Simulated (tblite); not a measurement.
## C3H10B2OS: relaxed scan

The run: relaxed scan of C3H10B2OS. Method and program: GFN2-xTB relaxed scan under a harmonic restraint, gas phase (tblite 0.8.0).

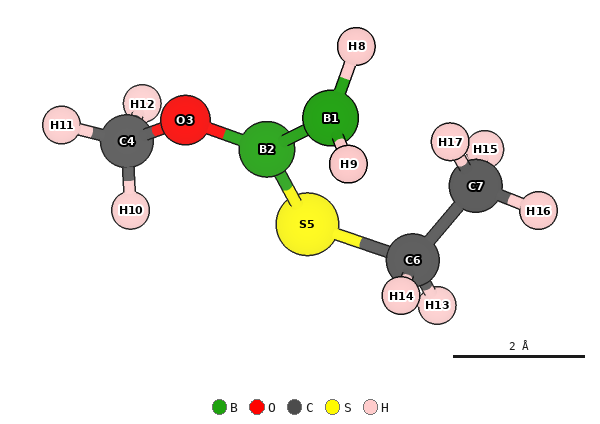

Figure 1. The structure as given in the input (ball-and-stick view, seen at a tilt; atoms are numbered from 1 in the order of the input).

### Results in brief

```csv
quantity,value
outcome,converged
hardware,"1 CPU thread, shared host"
wall time,4.5 s
peak memory,0.19 GiB
```

### Input file
```
{"job": {"xc": "GFN2-xTB", "basis": "xTB", "coordinate": [["t", [0, 1, 4, 5], 0.5], ["t", [2, 1, 4, 5], 0.5]], "kind": "drive"}, "charge": 0, "multiplicity": 1}
B     -0.170148    -0.584835     1.940408
B      0.842859    -0.170388     0.687607
O      2.153510    -0.418565     0.741677
C      3.091272    -0.130060    -0.269764
S      0.182006     0.624207    -0.847608
C     -1.558279     1.005214    -0.425363
C     -2.358355    -0.230690    -0.072060
H     -0.401802    -1.705208     2.199124
H     -0.632009     0.211565     2.667963
H      2.900210     0.849816    -0.715539
H      4.084249    -0.147760     0.180891
H      3.032970    -0.885183    -1.057590
H     -1.959647     1.489683    -1.315264
H     -1.551026     1.719432     0.397695
H     -2.322482    -0.955075    -0.883319
H     -3.397076     0.034672     0.119510
H     -1.943252    -0.694795     0.825855
```

The first line tells a small driver script what to run in tblite; the rest is the geometry in Å.

Launched with:
```bash
OMP_NUM_THREADS=1 python <driver script> task.json out
```

### Output
```
point  coordinate     E/eV
  0    -67.000     -580.31380
  1    -52.300     -580.24620
  2    -37.200     -580.16122
  3    -20.400     -580.18910
  4     -5.800     -580.31307
  5      8.500     -580.35503
  6     22.800     -580.31895
  7     37.100     -580.20364
  8     53.200     -580.05881
  9     68.200     -580.02852
 10     83.400     -580.01117
 11     98.500     -580.01134
```

Hardware: one thread of Intel Xeon at 2.8 GHz. The machine was shared with other jobs.
